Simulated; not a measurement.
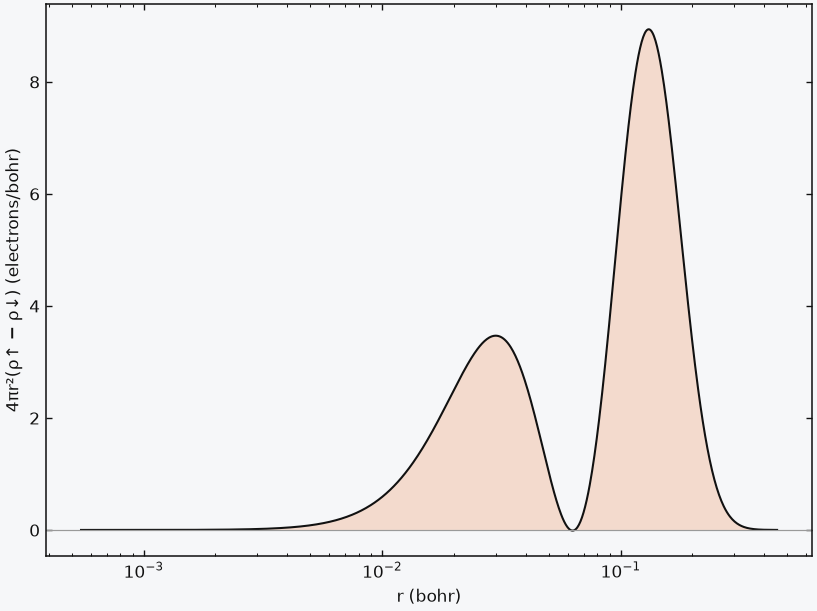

U⁷⁹⁺ (Z = 92, 13 electrons) in the configuration [Ne] 3s2 3p1 (high spin). Level of theory: scalar-relativistic Kohn-Sham, PBEsol, spin-polarised, spherical densities, finite nucleus. Computed with the in-house radial solver.

The plot shows the radial spin density.

**Describe it and give its main numbers.**

The curve integrates to 1 unpaired electron, held by 3p (+1). Its largest value, 8.94 electrons/bohr, lies near r = 0.13 bohr. Regions of the opposite sign are negligible.

The run behind this needed 0.11 s of wall time on one thread (processor not recorded).
